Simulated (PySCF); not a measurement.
Run report: Ge₂BH₅ClO₃, geometry relaxation

- system: Ge₂BH₅ClO₃, multiplicity 2
- method: PBE0-D3(BJ)/def2-SVP geometry optimisation, gas phase (PySCF 2.14.0)

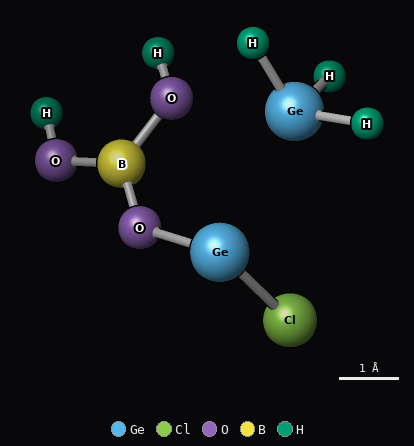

*The starting structure (ball-and-stick view, seen at a tilt). Sticks mark near contacts.*

## Results in brief

```csv
quantity,value
outcome,converged
total energy,−4866.145650 hartree
⟨S²⟩,0.753
dipole moment,4.73 D
point group,C1
hardware,"1 CPU thread, shared host"
wall time,5.5 min
peak memory,0.88 GiB
```

## Input
```
{"job": {"xc": "PBE0", "basis": "def2-SVP", "d3": "d3bj", "grid": 2, "kind": "geom", "shake": 0.01}, "charge": 0, "multiplicity": 2}
Ge    -1.190031    -1.830296    -0.118688
Ge    -1.469748     0.575403     1.134148
Cl    -0.328566    -2.990316     1.438670
O      0.358522    -1.407666    -1.035784
B      1.050140    -0.316295    -1.131700
O      0.661577     0.799156    -0.359765
O      2.144306    -0.263193    -1.935315
H     -0.443498     1.172960     2.112789
H     -1.868683     1.744126     0.251376
H     -2.733628     0.368444     2.019976
H      1.206249     1.572571    -0.417325
H      2.651852     0.547520    -1.941381
```

The first line tells a small driver script what to run in PySCF; the rest is the geometry in Å.

Command:
```bash
OMP_NUM_THREADS=1 python <driver script> task.json out
```

## Output
```
step   0  E = -4866.12310503  max force = 0.047752
step   1  E = -4866.13988613  max force = 0.014728
step   2  E = -4866.14233743  max force = 0.012434
step   3  E = -4866.14467344  max force = 0.009716
step   4  E = -4866.14552788  max force = 0.002520
step   5  E = -4866.14560954  max force = 0.001552
step   6  E = -4866.14564309  max force = 0.000336
step   7  E = -4866.14565039  max force = 0.000318
optimisation converged
```

## Trajectory as extended XYZ (Å, eV, eV/Å), 8 frames, from step=0 to step=7
```
12
Properties=species:S:1:pos:R:3:forces:R:3 step=0 energy=-132413.95423
Ge   -1.1900   -1.8303   -0.1187    0.5495   1.8826  -0.5190
Ge   -1.4697    0.5754    1.1341   -0.5607   0.0215   0.4253
Cl   -0.3286   -2.9903    1.4387    0.3366  -0.7364   0.7814
O     0.3585   -1.4077   -1.0358   -1.9393  -2.3823   0.2310
B     1.0501   -0.3163   -1.1317    1.1055   2.4555   0.3532
O     0.6616    0.7992   -0.3598   -0.2478  -1.0170  -0.2950
O     2.1443   -0.2632   -1.9353    0.2583  -0.2297  -0.3428
H    -0.4435    1.1730    2.1128    0.3001  -0.4328  -0.0201
H    -1.8687    1.7441    0.2514   -0.1073   0.0847  -0.5838
H    -2.7336    0.3684    2.0200   -0.0476  -0.3436  -0.0317
H     1.2063    1.5726   -0.4173    0.3816   0.5808  -0.0526
H     2.6519    0.5475   -1.9414   -0.0289   0.1165   0.0541
12
Properties=species:S:1:pos:R:3:forces:R:3 step=1 energy=-132414.41087
Ge   -1.1397   -1.6582   -0.0786    0.1961   0.7573   0.5634
Ge   -1.5714    0.5979    1.1994   -0.3226  -0.3777  -0.0712
Cl   -0.3146   -2.9323    1.5024   -0.1234  -0.1061   0.0384
O     0.3483   -1.4019   -1.0441   -0.1277  -0.3416  -0.3329
B     1.0984   -0.2910   -1.1615    0.2366   0.2895   0.0686
O     0.7349    0.7983   -0.3919    0.1039   0.1821  -0.0193
O     2.1708   -0.2925   -2.0022   -0.0480  -0.1407  -0.0427
H    -0.4828    1.0464    2.1861    0.1249  -0.1748  -0.0860
H    -1.9511    1.7475    0.2562    0.0483  -0.0400  -0.1570
H    -2.8362    0.2667    2.0220   -0.0663  -0.0696   0.0517
H     1.2877    1.5813   -0.4510   -0.0057  -0.0214  -0.0322
H     2.6940    0.5102   -2.0198   -0.0163   0.0428   0.0194
12
Properties=species:S:1:pos:R:3:forces:R:3 step=2 energy=-132414.47757
Ge   -1.1382   -1.5917   -0.0405    0.4582   0.6394   0.3544
Ge   -1.6856    0.5677    1.2749   -0.2847  -0.3449  -0.1103
Cl   -0.3386   -2.9056    1.5228   -0.1339  -0.0557  -0.0164
O     0.3523   -1.3368   -1.0201   -0.4439   0.0106   0.1141
B     1.1413   -0.2507   -1.1741    0.3754   0.3875  -0.0601
O     0.9004    0.9127   -0.4649   -0.3346  -0.2422   0.1477
O     2.1816   -0.3575   -2.0469    0.1454  -0.1430  -0.1824
H    -0.6108    0.9920    2.2860    0.1243  -0.1117  -0.0977
H    -2.0666    1.7241    0.3371    0.0786  -0.0446  -0.0910
H    -2.9595    0.1662    2.0587    0.0553  -0.0127  -0.0211
H     1.5128    1.6397   -0.6000   -0.0175  -0.0980  -0.0498
H     2.7491    0.4122   -2.1159   -0.0227   0.0153   0.0128
12
Properties=species:S:1:pos:R:3:forces:R:3 step=3 energy=-132414.54114
Ge   -1.1180   -1.4712    0.0318    0.4996  -0.2944  -0.2676
Ge   -1.7243    0.5170    1.3030   -0.2001   0.2320   0.0720
Cl   -0.4357   -2.8694    1.5778   -0.0552   0.0050  -0.0587
O     0.3571   -1.2694   -0.9801   -0.1197  -0.1705  -0.0010
B     1.1886   -0.2162   -1.1895   -0.3166  -0.0047   0.1050
O     0.9065    0.9397   -0.4888    0.1396  -0.0211  -0.0684
O     2.2133   -0.3646   -2.0803   -0.1150   0.0244   0.1488
H    -0.5955    0.8570    2.2847   -0.0102   0.0405   0.0154
H    -2.0234    1.6646    0.3215   -0.0044  -0.0162   0.0959
H    -3.0124    0.1077    2.0597    0.1272   0.0927  -0.0402
H     1.5021    1.6745   -0.6427    0.0437   0.1010   0.0054
H     2.7801    0.4027   -2.1800    0.0111   0.0114  -0.0065
12
Properties=species:S:1:pos:R:3:forces:R:3 step=4 energy=-132414.56439
Ge   -1.1040   -1.5202    0.0095    0.0420   0.0297   0.1296
Ge   -1.6991    0.5313    1.2817   -0.0309  -0.0336  -0.0666
Cl   -0.4190   -2.9121    1.5570   -0.0352  -0.0089  -0.0345
O     0.3577   -1.3035   -0.9938    0.0000  -0.0231  -0.0622
B     1.1568   -0.2235   -1.1764    0.0482   0.0875   0.0291
O     0.8801    0.9279   -0.4666   -0.0265  -0.0818  -0.0151
O     2.1919   -0.3455   -2.0557   -0.0008   0.0050   0.0000
H    -0.5666    0.8945    2.2517    0.0071  -0.0004   0.0001
H    -2.0096    1.6737    0.3030   -0.0042   0.0020   0.0130
H    -2.9739    0.1527    2.0607    0.0038   0.0205   0.0187
H     1.4744    1.6669   -0.6138   -0.0049   0.0024  -0.0036
H     2.7497    0.4303   -2.1402    0.0013   0.0007  -0.0084
12
Properties=species:S:1:pos:R:3:forces:R:3 step=5 energy=-132414.56661
Ge   -1.0960   -1.5234    0.0129    0.0139   0.0259   0.0798
Ge   -1.6946    0.5312    1.2774    0.0028  -0.0283  -0.0421
Cl   -0.4273   -2.9293    1.5528   -0.0182  -0.0020  -0.0256
O     0.3643   -1.3099   -0.9958    0.0104  -0.0418  -0.0343
B     1.1591   -0.2254   -1.1739   -0.0017   0.0459  -0.0010
O     0.8701    0.9186   -0.4598    0.0045  -0.0088   0.0021
O     2.1929   -0.3350   -2.0558    0.0070   0.0013   0.0042
H    -0.5563    0.8970    2.2402    0.0015   0.0033   0.0044
H    -2.0057    1.6716    0.2975   -0.0067   0.0035   0.0004
H    -2.9658    0.1650    2.0671   -0.0037   0.0051   0.0142
H     1.4543    1.6662   -0.6050   -0.0080  -0.0013   0.0016
H     2.7436    0.4459   -2.1406   -0.0019  -0.0028  -0.0037
12
Properties=species:S:1:pos:R:3:forces:R:3 step=6 energy=-132414.56752
Ge   -1.0875   -1.5261    0.0186   -0.0155  -0.0052   0.0062
Ge   -1.6876    0.5283    1.2715    0.0173   0.0083   0.0090
Cl   -0.4319   -2.9489    1.5454    0.0007   0.0009  -0.0090
O     0.3686   -1.3156   -0.9994    0.0091  -0.0088  -0.0098
B     1.1554   -0.2234   -1.1736    0.0125  -0.0117   0.0126
O     0.8599    0.9131   -0.4514   -0.0014   0.0155  -0.0038
O     2.1910   -0.3229   -2.0543   -0.0009   0.0036  -0.0066
H    -0.5425    0.9032    2.2238   -0.0081   0.0074   0.0043
H    -2.0079    1.6636    0.2885   -0.0054  -0.0033  -0.0034
H    -2.9516    0.1719    2.0779   -0.0022  -0.0059   0.0020
H     1.4360    1.6676   -0.5927   -0.0041  -0.0016  -0.0005
H     2.7365    0.4618   -2.1372   -0.0021   0.0008  -0.0012
12
Properties=species:S:1:pos:R:3:forces:R:3 step=7 energy=-132414.56772
Ge   -1.0845   -1.5265    0.0193   -0.0057   0.0096  -0.0076
Ge   -1.6851    0.5277    1.2752    0.0090   0.0000   0.0085
Cl   -0.4328   -2.9567    1.5398    0.0028  -0.0010  -0.0023
O     0.3728   -1.3172   -0.9988    0.0090  -0.0092   0.0110
B     1.1579   -0.2235   -1.1731   -0.0164  -0.0039  -0.0135
O     0.8547    0.9150   -0.4572    0.0051   0.0093   0.0038
O     2.1945   -0.3215   -2.0530    0.0003  -0.0014   0.0039
H    -0.5435    0.9068    2.2300   -0.0028   0.0058   0.0001
H    -2.0098    1.6627    0.2930   -0.0019  -0.0056  -0.0032
H    -2.9488    0.1682    2.0814    0.0007  -0.0066  -0.0008
H     1.4268    1.6720   -0.6008    0.0004   0.0006  -0.0003
H     2.7363    0.4654   -2.1389   -0.0006   0.0024   0.0004
```

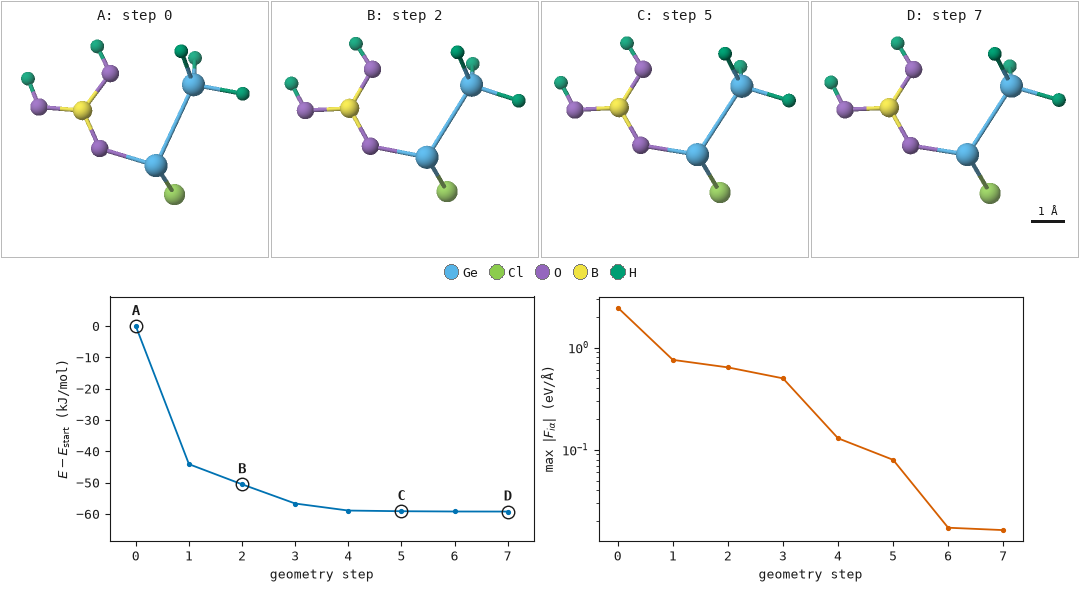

*Frames of the relaxation (ball-and-stick view, seen at a tilt) above the curves, on which the letters mark them (steps are counted from 0).*

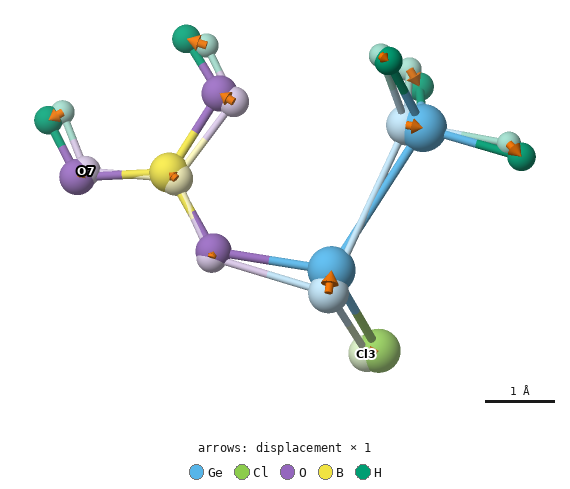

*Start (faint) and end (solid) with the displacements as orange arrows, at true length (ball-and-stick view, seen at a tilt). The two geometries are laid on each other by the best rigid fit.*

The largest move after the best rigid fit is that of Ge1, 0.35 Å. By element the largest moves are Ge 0.35 Å, H 0.31 Å, O 0.25 Å, Cl 0.18 Å, B 0.14 Å. Among the contacts that change: Ge1–Ge2 2.727 → 2.481 Å, Ge1–Cl3 2.124 → 2.187 Å, O4–B5 1.296 → 1.358 Å, Ge1–O4 1.849 → 1.790 Å. Among the angles that change: Ge2–Ge1–O4 96.4° → 112.8°, Ge1–Ge2–H8 124.5° → 109.8°, H8–Ge2–H9 104.2° → 111.9°. After 7 geometry steps the energy has fallen by 59.2 kJ/mol. The largest force component goes from 2.5 to 0.016 eV/Å. (Atoms are counted from 1 in the order of the input.)

Hardware used: one thread of Arm Neoverse V1. The machine was shared with other jobs.
